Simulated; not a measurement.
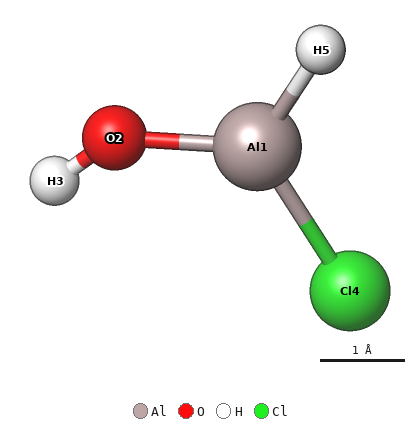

*The starting structure (ball-and-stick view, seen at a tilt; atoms are numbered from 1 in the order of the input). Sticks mark near contacts.*

Bond lengths as drawn: Al–Cl 2.21 Å, Al–H 1.59 Å, Al–O 1.72 Å and H–O 0.97 Å.

## Molecular dynamics of AlH$_{2}$ClO (part 1 of 5)

The run: molecular dynamics of AlH$_{2}$ClO. Method and program: RKS PBE/6-31G.

It belongs to a series of runs on one base structure; here: dynamics from the start. Figures and captions count atoms from 1; the log counts them from 0 in places.

**Input**
```yaml
crystal:
  periodic: [false, false, false]
  atoms:
    - { symbol: Al, position_ang: [-0.187002, -0.02569, -0.097159] }
    - { symbol: O, position_ang: [-0.583358, -0.130849, 1.575407] }
    - { symbol: H, position_ang: [-0.124921, -0.18294, 2.429905] }
    - { symbol: Cl, position_ang: [1.927917, 0.020675, -0.740572] }
    - { symbol: H, position_ang: [-1.361937, 0.037404, -1.165481] }
basis:
  gaussian: { orbitals: "6-31G" }
hamiltonian:
  xc: pbe
md:
  timestep: 0.5
  n_steps: 150
  ensemble: nvt_nose_hoover
  temperature: 1500.0
  initial_velocities: maxwell_boltzmann
  seed: 432898
```

Run on 1 thread of Arm Neoverse V1, 24 GiB of memory available, shared host.

Run as:
```bash
dft run input.yaml --threads 1 --pin off --max-ram 2048MiB --backend cpu --events-out ev --progress --plain --runs-dir out
```

**The program's output**
```
Engine: dft, aarch64-unknown-linux-gnu
Functional definition: PBE
  parameter kappa = 0.804
  parameter beta = 0.06672455060314922
  exchange = pbe_x(kappa = kappa, mu = beta*pi^2/3)
  correlation = pbe_c(beta = beta)
457 factors; integrals over basis functions are off by at most 1.4e-4 eV
mean field evaluation 1: about -21181.4300 eV, gradient 6.0e1 eV
mean field evaluation 2: about -21093.1531 eV, gradient 1.8e2 eV
mean field evaluation 4: about -21187.6299 eV, gradient 1.6e1 eV
mean field evaluation 8: about -21188.4824 eV, gradient 1.9e-1 eV
mean field -21188.48254568 eV, -778.6623714845 hartree, gradient 1.2e-5 eV, S^2 0.000000; 0 other end points of the search recorded, 0 dependent functions left out
the calculation of the forces begins
reference -21188.48258706 eV, -778.6623730051 hartree; 20, 20 occupied and 19, 19 virtual orbitals, 457 factors
md step     0: t =     0.00 fs  T =  1500.0 K  F+E_penalty+E_count = -21188.48254568 eV  E_kin = 0.581670 eV  conserved = -21187.90087569 eV  (23 SCF iters)
these checks for a lower state are left out or cut short: starts, cluster_reference, orbital_swaps, neighbouring_geometries, increment
457 factors; integrals over basis functions are off by at most 1.5e-4 eV
mean field evaluation 16: about -21188.4416 eV, gradient 1.9e0 eV
mean field -21188.44997819 eV, -778.6611746512 hartree, gradient 1.8e-5 eV, S^2 0.000000; 0 other end points of the search recorded, 0 dependent functions left out
the calculation of the forces begins
reference -21188.45001960 eV, -778.6611761729 hartree; 20, 20 occupied and 19, 19 virtual orbitals, 457 factors
md step     1: t =     0.50 fs  T =  1416.4 K  F+E_penalty+E_count = -21188.44997819 eV  E_kin = 0.549265 eV  conserved = -21187.90071341 eV  (26 SCF iters)
[... from here on the SCF iterations and repeated set-up lines of each step are left out, up to the last step ...]
md step     2: t =     1.00 fs  T =  1197.2 K  F+E_penalty+E_count = -21188.36235910 eV  E_kin = 0.464243 eV  conserved = -21187.89811779 eV  (26 SCF iters)
md step     3: t =     1.50 fs  T =   947.7 K  F+E_penalty+E_count = -21188.26194140 eV  E_kin = 0.367515 eV  conserved = -21187.89443373 eV  (26 SCF iters)
md step     4: t =     2.00 fs  T =   802.6 K  F+E_penalty+E_count = -21188.20418152 eV  E_kin = 0.311222 eV  conserved = -21187.89297796 eV  (26 SCF iters)
md step     5: t =     2.50 fs  T =   814.6 K  F+E_penalty+E_count = -21188.21086695 eV  E_kin = 0.315889 eV  conserved = -21187.89501319 eV  (26 SCF iters)
md step     6: t =     3.00 fs  T =   915.2 K  F+E_penalty+E_count = -21188.25279085 eV  E_kin = 0.354878 eV  conserved = -21187.89797368 eV  (26 SCF iters)
md step     7: t =     3.50 fs  T =   994.2 K  F+E_penalty+E_count = -21188.28465744 eV  E_kin = 0.385519 eV  conserved = -21187.89923568 eV  (26 SCF iters)
md step     8: t =     4.00 fs  T =   993.1 K  F+E_penalty+E_count = -21188.28360605 eV  E_kin = 0.385093 eV  conserved = -21187.89865360 eV  (26 SCF iters)
md step     9: t =     4.50 fs  T =   921.4 K  F+E_penalty+E_count = -21188.25446903 eV  E_kin = 0.357307 eV  conserved = -21187.89735136 eV  (25 SCF iters)
md step    10: t =     5.00 fs  T =   822.3 K  F+E_penalty+E_count = -21188.21481784 eV  E_kin = 0.318857 eV  conserved = -21187.89620141 eV  (26 SCF iters)
md step    11: t =     5.50 fs  T =   738.4 K  F+E_penalty+E_count = -21188.18155697 eV  E_kin = 0.286348 eV  conserved = -21187.89550122 eV  (26 SCF iters)
md step    12: t =     6.00 fs  T =   697.8 K  F+E_penalty+E_count = -21188.16546392 eV  E_kin = 0.270588 eV  conserved = -21187.89522378 eV  (26 SCF iters)
md step    13: t =     6.50 fs  T =   711.7 K  F+E_penalty+E_count = -21188.17085058 eV  E_kin = 0.275985 eV  conserved = -21187.89527431 eV  (26 SCF iters)
md step    14: t =     7.00 fs  T =   777.5 K  F+E_penalty+E_count = -21188.19664878 eV  E_kin = 0.301517 eV  conserved = -21187.89561305 eV  (26 SCF iters)
md step    15: t =     7.50 fs  T =   880.1 K  F+E_penalty+E_count = -21188.23697934 eV  E_kin = 0.341279 eV  conserved = -21187.89627036 eV  (26 SCF iters)
md step    16: t =     8.00 fs  T =   991.0 K  F+E_penalty+E_count = -21188.28089694 eV  E_kin = 0.384285 eV  conserved = -21187.89728916 eV  (26 SCF iters)
md step    17: t =     8.50 fs  T =  1068.7 K  F+E_penalty+E_count = -21188.31221554 eV  E_kin = 0.414433 eV  conserved = -21187.89858543 eV  (24 SCF iters)
md step    18: t =     9.00 fs  T =  1064.4 K  F+E_penalty+E_count = -21188.31154237 eV  E_kin = 0.412748 eV  conserved = -21187.89973309 eV  (26 SCF iters)
md step    19: t =     9.50 fs  T =   940.7 K  F+E_penalty+E_count = -21188.26353777 eV  E_kin = 0.364776 eV  conserved = -21187.89983309 eV  (26 SCF iters)
md step    20: t =    10.00 fs  T =   705.7 K  F+E_penalty+E_count = -21188.17043544 eV  E_kin = 0.273638 eV  conserved = -21187.89798425 eV  (26 SCF iters)
md step    21: t =    10.50 fs  T =   438.9 K  F+E_penalty+E_count = -21188.06362010 eV  E_kin = 0.170203 eV  conserved = -21187.89469011 eV  (26 SCF iters)
md step    22: t =    11.00 fs  T =   264.0 K  F+E_penalty+E_count = -21187.99358923 eV  E_kin = 0.102370 eV  conserved = -21187.89254970 eV  (27 SCF iters)
md step    23: t =    11.50 fs  T =   257.2 K  F+E_penalty+E_count = -21187.99200453 eV  E_kin = 0.099721 eV  conserved = -21187.89366067 eV  (26 SCF iters)
md step    24: t =    12.00 fs  T =   380.3 K  F+E_penalty+E_count = -21188.04273849 eV  E_kin = 0.147469 eV  conserved = -21187.89670963 eV  (26 SCF iters)
md step    25: t =    12.50 fs  T =   521.9 K  F+E_penalty+E_count = -21188.09970949 eV  E_kin = 0.202371 eV  conserved = -21187.89887370 eV  (26 SCF iters)
md step    26: t =    13.00 fs  T =   592.4 K  F+E_penalty+E_count = -21188.12714103 eV  E_kin = 0.229726 eV  conserved = -21187.89907481 eV  (25 SCF iters)
md step    27: t =    13.50 fs  T =   571.2 K  F+E_penalty+E_count = -21188.11769753 eV  E_kin = 0.221494 eV  conserved = -21187.89800063 eV  (25 SCF iters)
md step    28: t =    14.00 fs  T =   489.8 K  F+E_penalty+E_count = -21188.08463279 eV  E_kin = 0.189931 eV  conserved = -21187.89663023 eV  (26 SCF iters)
md step    29: t =    14.50 fs  T =   397.3 K  F+E_penalty+E_count = -21188.04754145 eV  E_kin = 0.154061 eV  conserved = -21187.89552494 eV  (26 SCF iters)
md step    30: t =    15.00 fs  T =   336.5 K  F+E_penalty+E_count = -21188.02319345 eV  E_kin = 0.130477 eV  conserved = -21187.89486216 eV  (26 SCF iters)
md step    31: t =    15.50 fs  T =   334.4 K  F+E_penalty+E_count = -21188.02206028 eV  E_kin = 0.129661 eV  conserved = -21187.89464254 eV  (27 SCF iters)
md step    32: t =    16.00 fs  T =   400.5 K  F+E_penalty+E_count = -21188.04780052 eV  E_kin = 0.155324 eV  conserved = -21187.89483196 eV  (22 SCF iters)
md step    33: t =    16.50 fs  T =   527.7 K  F+E_penalty+E_count = -21188.09756505 eV  E_kin = 0.204651 eV  conserved = -21187.89541902 eV  (27 SCF iters)
md step    34: t =    17.00 fs  T =   692.4 K  F+E_penalty+E_count = -21188.16219512 eV  E_kin = 0.268491 eV  conserved = -21187.89641193 eV  (27 SCF iters)
md step    35: t =    17.50 fs  T =   855.0 K  F+E_penalty+E_count = -21188.22635647 eV  E_kin = 0.331555 eV  conserved = -21187.89777599 eV  (25 SCF iters)
md step    36: t =    18.00 fs  T =   963.5 K  F+E_penalty+E_count = -21188.26960442 eV  E_kin = 0.373608 eV  conserved = -21187.89929111 eV  (25 SCF iters)
md step    37: t =    18.50 fs  T =   964.0 K  F+E_penalty+E_count = -21188.27052394 eV  E_kin = 0.373814 eV  conserved = -21187.90035209 eV  (26 SCF iters)
md step    38: t =    19.00 fs  T =   826.7 K  F+E_penalty+E_count = -21188.21656632 eV  E_kin = 0.320586 eV  conserved = -21187.89995120 eV  (26 SCF iters)
md step    39: t =    19.50 fs  T =   581.6 K  F+E_penalty+E_count = -21188.11871613 eV  E_kin = 0.225540 eV  conserved = -21187.89741168 eV  (26 SCF iters)
md step    40: t =    20.00 fs  T =   334.4 K  F+E_penalty+E_count = -21188.01913714 eV  E_kin = 0.129674 eV  conserved = -21187.89387673 eV  (26 SCF iters)
md step    41: t =    20.50 fs  T =   217.1 K  F+E_penalty+E_count = -21187.97193783 eV  E_kin = 0.084184 eV  conserved = -21187.89227863 eV  (26 SCF iters)
md step    42: t =    21.00 fs  T =   287.9 K  F+E_penalty+E_count = -21188.00106844 eV  E_kin = 0.111651 eV  conserved = -21187.89404912 eV  (26 SCF iters)
md step    43: t =    21.50 fs  T =   485.2 K  F+E_penalty+E_count = -21188.08053680 eV  E_kin = 0.188163 eV  conserved = -21187.89717431 eV  (26 SCF iters)
md step    44: t =    22.00 fs  T =   691.4 K  F+E_penalty+E_count = -21188.16209842 eV  E_kin = 0.268097 eV  conserved = -21187.89906773 eV  (25 SCF iters)
md step    45: t =    22.50 fs  T =   823.6 K  F+E_penalty+E_count = -21188.21313494 eV  E_kin = 0.319386 eV  conserved = -21187.89916455 eV  (25 SCF iters)
md step    46: t =    23.00 fs  T =   864.6 K  F+E_penalty+E_count = -21188.22773610 eV  E_kin = 0.335285 eV  conserved = -21187.89826397 eV  (25 SCF iters)
md step    47: t =    23.50 fs  T =   840.1 K  F+E_penalty+E_count = -21188.21670690 eV  E_kin = 0.325756 eV  conserved = -21187.89717331 eV  (25 SCF iters)
md step    48: t =    24.00 fs  T =   788.5 K  F+E_penalty+E_count = -21188.19543907 eV  E_kin = 0.305783 eV  conserved = -21187.89627600 eV  (25 SCF iters)
md step    49: t =    24.50 fs  T =   744.4 K  F+E_penalty+E_count = -21188.17732941 eV  E_kin = 0.288664 eV  conserved = -21187.89566751 eV  (26 SCF iters)
md step    50: t =    25.00 fs  T =   731.5 K  F+E_penalty+E_count = -21188.17162900 eV  E_kin = 0.283656 eV  conserved = -21187.89535108 eV  (27 SCF iters)
md step    51: t =    25.50 fs  T =   761.8 K  F+E_penalty+E_count = -21188.18298531 eV  E_kin = 0.295406 eV  conserved = -21187.89534515 eV  (27 SCF iters)
md step    52: t =    26.00 fs  T =   834.2 K  F+E_penalty+E_count = -21188.21101766 eV  E_kin = 0.323495 eV  conserved = -21187.89571134 eV  (26 SCF iters)
md step    53: t =    26.50 fs  T =   932.5 K  F+E_penalty+E_count = -21188.24946208 eV  E_kin = 0.361602 eV  conserved = -21187.89652402 eV  (26 SCF iters)
md step    54: t =    27.00 fs  T =  1023.3 K  F+E_penalty+E_count = -21188.28539079 eV  E_kin = 0.396826 eV  conserved = -21187.89776391 eV  (26 SCF iters)
md step    55: t =    27.50 fs  T =  1059.5 K  F+E_penalty+E_count = -21188.30017839 eV  E_kin = 0.410842 eV  conserved = -21187.89911193 eV  (26 SCF iters)
md step    56: t =    28.00 fs  T =   995.1 K  F+E_penalty+E_count = -21188.27524325 eV  E_kin = 0.385870 eV  conserved = -21187.89972474 eV  (24 SCF iters)
md step    57: t =    28.50 fs  T =   819.0 K  F+E_penalty+E_count = -21188.20517476 eV  E_kin = 0.317585 eV  conserved = -21187.89845621 eV  (26 SCF iters)
md step    58: t =    29.00 fs  T =   591.7 K  F+E_penalty+E_count = -21188.11338334 eV  E_kin = 0.229450 eV  conserved = -21187.89520686 eV  (26 SCF iters)
md step    59: t =    29.50 fs  T =   437.4 K  F+E_penalty+E_count = -21188.05041361 eV  E_kin = 0.169620 eV  conserved = -21187.89237079 eV  (26 SCF iters)
md step    60: t =    30.00 fs  T =   456.2 K  F+E_penalty+E_count = -21188.05799467 eV  E_kin = 0.176922 eV  conserved = -21187.89292002 eV  (26 SCF iters)
md step    61: t =    30.50 fs  T =   629.3 K  F+E_penalty+E_count = -21188.12814118 eV  E_kin = 0.244041 eV  conserved = -21187.89628336 eV  (26 SCF iters)
md step    62: t =    31.00 fs  T =   836.7 K  F+E_penalty+E_count = -21188.21098152 eV  E_kin = 0.324471 eV  conserved = -21187.89915639 eV  (25 SCF iters)
md step    63: t =    31.50 fs  T =   965.5 K  F+E_penalty+E_count = -21188.26092940 eV  E_kin = 0.374401 eV  conserved = -21187.89975093 eV  (25 SCF iters)
md step    64: t =    32.00 fs  T =   979.9 K  F+E_penalty+E_count = -21188.26476360 eV  E_kin = 0.379967 eV  conserved = -21187.89864950 eV  (25 SCF iters)
md step    65: t =    32.50 fs  T =   911.3 K  F+E_penalty+E_count = -21188.23596630 eV  E_kin = 0.353378 eV  conserved = -21187.89706104 eV  (26 SCF iters)
md step    66: t =    33.00 fs  T =   816.9 K  F+E_penalty+E_count = -21188.19748151 eV  E_kin = 0.316790 eV  conserved = -21187.89573928 eV  (26 SCF iters)
md step    67: t =    33.50 fs  T =   748.5 K  F+E_penalty+E_count = -21188.16961564 eV  E_kin = 0.290249 eV  conserved = -21187.89494168 eV  (26 SCF iters)
md step    68: t =    34.00 fs  T =   739.0 K  F+E_penalty+E_count = -21188.16517987 eV  E_kin = 0.286580 eV  conserved = -21187.89468533 eV  (26 SCF iters)
md step    69: t =    34.50 fs  T =   800.1 K  F+E_penalty+E_count = -21188.18859533 eV  E_kin = 0.310279 eV  conserved = -21187.89493725 eV  (27 SCF iters)
md step    70: t =    35.00 fs  T =   922.3 K  F+E_penalty+E_count = -21188.23612621 eV  E_kin = 0.357663 eV  conserved = -21187.89569272 eV  (26 SCF iters)
md step    71: t =    35.50 fs  T =  1075.3 K  F+E_penalty+E_count = -21188.29600285 eV  E_kin = 0.416984 eV  conserved = -21187.89696164 eV  (26 SCF iters)
md step    72: t =    36.00 fs  T =  1208.9 K  F+E_penalty+E_count = -21188.34865583 eV  E_kin = 0.468769 eV  conserved = -21187.89865410 eV  (26 SCF iters)
md step    73: t =    36.50 fs  T =  1259.1 K  F+E_penalty+E_count = -21188.36889812 eV  E_kin = 0.488235 eV  conserved = -21187.90032662 eV  (26 SCF iters)
md step    74: t =    37.00 fs  T =  1169.2 K  F+E_penalty+E_count = -21188.33375408 eV  E_kin = 0.453402 eV  conserved = -21187.90090352 eV  (24 SCF iters)
md step    75: t =    37.50 fs  T =   932.1 K  F+E_penalty+E_count = -21188.23911426 eV  E_kin = 0.361435 eV  conserved = -21187.89900481 eV  (24 SCF iters)
md step    76: t =    38.00 fs  T =   633.1 K  F+E_penalty+E_count = -21188.11833721 eV  E_kin = 0.245489 eV  conserved = -21187.89475688 eV  (25 SCF iters)
md step    77: t =    38.50 fs  T =   431.7 K  F+E_penalty+E_count = -21188.03653762 eV  E_kin = 0.167392 eV  conserved = -21187.89145791 eV  (26 SCF iters)
md step    78: t =    39.00 fs  T =   444.0 K  F+E_penalty+E_count = -21188.04205214 eV  E_kin = 0.172171 eV  conserved = -21187.89253154 eV  (26 SCF iters)
md step    79: t =    39.50 fs  T =   634.9 K  F+E_penalty+E_count = -21188.11970777 eV  E_kin = 0.246200 eV  conserved = -21187.89658386 eV  (26 SCF iters)
md step    80: t =    40.00 fs  T =   859.9 K  F+E_penalty+E_count = -21188.20937158 eV  E_kin = 0.333435 eV  conserved = -21187.89961048 eV  (26 SCF iters)
md step    81: t =    40.50 fs  T =   996.6 K  F+E_penalty+E_count = -21188.26209659 eV  E_kin = 0.386471 eV  conserved = -21187.90005162 eV  (25 SCF iters)
md step    82: t =    41.00 fs  T =  1012.0 K  F+E_penalty+E_count = -21188.26605120 eV  E_kin = 0.392439 eV  conserved = -21187.89886073 eV  (25 SCF iters)
md step    83: t =    41.50 fs  T =   939.9 K  F+E_penalty+E_count = -21188.23570340 eV  E_kin = 0.364459 eV  conserved = -21187.89729884 eV  (26 SCF iters)
md step    84: t =    42.00 fs  T =   835.9 K  F+E_penalty+E_count = -21188.19337658 eV  E_kin = 0.324158 eV  conserved = -21187.89601514 eV  (26 SCF iters)
md step    85: t =    42.50 fs  T =   749.7 K  F+E_penalty+E_count = -21188.15843545 eV  E_kin = 0.290714 eV  conserved = -21187.89518779 eV  (26 SCF iters)
md step    86: t =    43.00 fs  T =   713.9 K  F+E_penalty+E_count = -21188.14357697 eV  E_kin = 0.276840 eV  conserved = -21187.89483004 eV  (26 SCF iters)
md step    87: t =    43.50 fs  T =   742.2 K  F+E_penalty+E_count = -21188.15405579 eV  E_kin = 0.287821 eV  conserved = -21187.89496102 eV  (27 SCF iters)
md step    88: t =    44.00 fs  T =   827.8 K  F+E_penalty+E_count = -21188.18721723 eV  E_kin = 0.320985 eV  conserved = -21187.89564829 eV  (26 SCF iters)
md step    89: t =    44.50 fs  T =   941.0 K  F+E_penalty+E_count = -21188.23165444 eV  E_kin = 0.364915 eV  conserved = -21187.89694390 eV  (25 SCF iters)
md step    90: t =    45.00 fs  T =  1030.0 K  F+E_penalty+E_count = -21188.26702342 eV  E_kin = 0.399427 eV  conserved = -21187.89868694 eV  (25 SCF iters)
md step    91: t =    45.50 fs  T =  1030.0 K  F+E_penalty+E_count = -21188.26756461 eV  E_kin = 0.399420 eV  conserved = -21187.90016944 eV  (26 SCF iters)
md step    92: t =    46.00 fs  T =   894.5 K  F+E_penalty+E_count = -21188.21394729 eV  E_kin = 0.346873 eV  conserved = -21187.89997994 eV  (26 SCF iters)
md step    93: t =    46.50 fs  T =   646.5 K  F+E_penalty+E_count = -21188.11407775 eV  E_kin = 0.250698 eV  conserved = -21187.89699862 eV  (26 SCF iters)
md step    94: t =    47.00 fs  T =   406.6 K  F+E_penalty+E_count = -21188.01634758 eV  E_kin = 0.157679 eV  conserved = -21187.89278086 eV  (24 SCF iters)
md step    95: t =    47.50 fs  T =   326.4 K  F+E_penalty+E_count = -21187.98362825 eV  E_kin = 0.126581 eV  conserved = -21187.89150908 eV  (26 SCF iters)
md step    96: t =    48.00 fs  T =   450.5 K  F+E_penalty+E_count = -21188.03447407 eV  E_kin = 0.174698 eV  conserved = -21187.89461538 eV  (26 SCF iters)
md step    97: t =    48.50 fs  T =   671.8 K  F+E_penalty+E_count = -21188.12365531 eV  E_kin = 0.260507 eV  conserved = -21187.89854125 eV  (26 SCF iters)
md step    98: t =    49.00 fs  T =   842.3 K  F+E_penalty+E_count = -21188.19048987 eV  E_kin = 0.326624 eV  conserved = -21187.90001566 eV  (25 SCF iters)
md step    99: t =    49.50 fs  T =   890.4 K  F+E_penalty+E_count = -21188.20733351 eV  E_kin = 0.345264 eV  conserved = -21187.89909533 eV  (26 SCF iters)
md step   100: t =    50.00 fs  T =   834.8 K  F+E_penalty+E_count = -21188.18307740 eV  E_kin = 0.323701 eV  conserved = -21187.89728259 eV  (26 SCF iters)
md step   101: t =    50.50 fs  T =   737.1 K  F+E_penalty+E_count = -21188.14277895 eV  E_kin = 0.285830 eV  conserved = -21187.89566550 eV  (26 SCF iters)
md step   102: t =    51.00 fs  T =   658.8 K  F+E_penalty+E_count = -21188.11066383 eV  E_kin = 0.255466 eV  conserved = -21187.89464271 eV  (26 SCF iters)
md step   103: t =    51.50 fs  T =   641.4 K  F+E_penalty+E_count = -21188.10282775 eV  E_kin = 0.248712 eV  conserved = -21187.89424688 eV  (26 SCF iters)
```

Run time: the PBE/6-31G dynamics run behind this (5 atoms in its input) took 3 min on one thread of Arm Neoverse V1. The machine was shared, so the time is rough. The program was a development build.
